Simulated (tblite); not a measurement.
**Frequency calculation of C6H7AlCl (charge −1)**

The run: frequency calculation of C6H7AlCl, charge −1, SMILES [Cl][AlH2-][c]1ccccc1. Method and program: GFN2-xTB harmonic vibrations, gas phase (tblite 0.8.0).

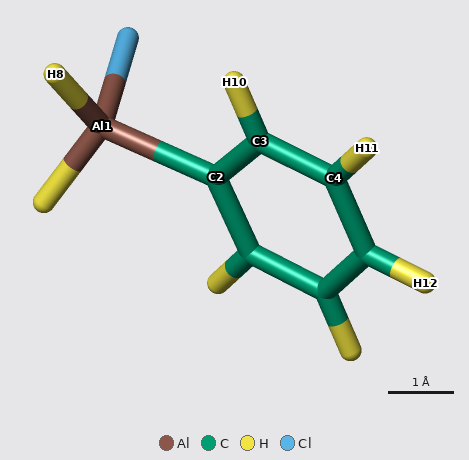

The input geometry (stick view, seen at a tilt; atoms are numbered from 1 in the order of the input). Sticks mark near contacts.

### The input
```
{"job": {"kind": "ir", "xc": "GFN2-xTB", "basis": "xTB"}, "charge": -1, "multiplicity": 1}
Al     2.814856    -0.105173     0.289182
C      0.770113     0.020418     0.191021
C      0.117422     1.132061    -0.347682
C     -1.257695     1.192713    -0.490616
C     -2.039252     0.120757    -0.092068
C     -1.430410    -1.002292     0.443555
C     -0.053429    -1.040505     0.576302
H      3.454677     0.830199    -0.837848
H      3.253207    -1.636724     0.167278
H      0.724808     1.974505    -0.665190
H     -1.730714     2.073890    -0.913461
H     -3.117993     0.160569    -0.197752
H     -2.039434    -1.845572     0.755395
H      0.418487    -1.925396     0.993439
Cl     3.471317     0.596364     2.148486
```

The first line tells a small driver script what to run in tblite; the rest is the geometry in Å.

Run as:
```bash
OMP_NUM_THREADS=1 python <driver script> task.json out
```

### What the program printed
```
mode    cm-1     km/mol
  1      26.6      0.45
  2      50.6      0.15
  3      52.2      0.99
  4     158.9      2.25
  5     303.5      1.43
  6     342.9      0.03
  7     399.6      5.36
  8     451.6     20.04
  9     451.9     84.16
 10     502.0      1.65
 11     587.1      0.41
 12     624.8     46.39
 13     659.8     37.71
 14     698.9    656.08
 15     716.6    269.04
 16     762.8    420.86
 17     878.0      0.01
 18     881.7      0.49
 19     922.4      0.00
 20     925.1      0.16
 21     968.9      8.03
 22    1076.7      1.40
 23    1106.2     10.40
 24    1106.6      1.98
 25    1184.1      0.20
 26    1198.4      1.40
 27    1281.4      1.38
 28    1303.7      1.79
 29    1413.0      2.36
 30    1459.6     11.91
 31    1503.2    551.30
 32    1542.7    326.30
 33    1567.4      1.39
 34    1584.6      1.26
 35    2989.4     52.34
 36    2991.1     15.35
 37    3001.0     60.51
 38    3004.4    288.17
 39    3025.0    173.75
ZPE 261.410  H(298)-E 287.582  G(298)-E 171.161 kJ/mol  S 390.48 J/(mol K)
```

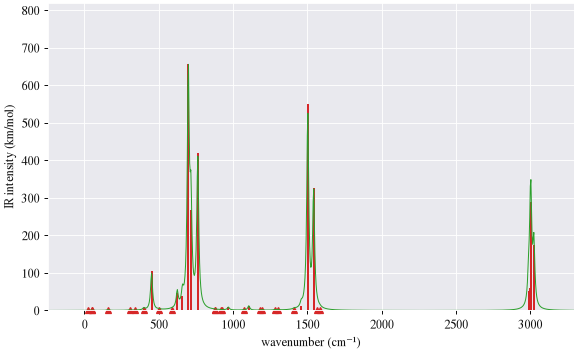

Harmonic infrared spectrum, unscaled: sticks (degenerate modes added up, dark ones marked on the axis) with a Lorentzian envelope of 16 cm⁻¹ full width, scaled to the tallest stick. 39 modes from 27 to 3025 cm⁻¹, none imaginary. The strongest line is at 699 cm⁻¹ (656 km/mol).

### Summary

- outcome: converged
- total energy: −607.6988 eV
- zero-point energy: 62.4780 kcal/mol
- hardware: 1 CPU thread, shared host
- wall time: 0.63 s
- peak memory: 0.41 GiB

Hardware used: one thread of Arm Neoverse V1. The machine was shared with other jobs.
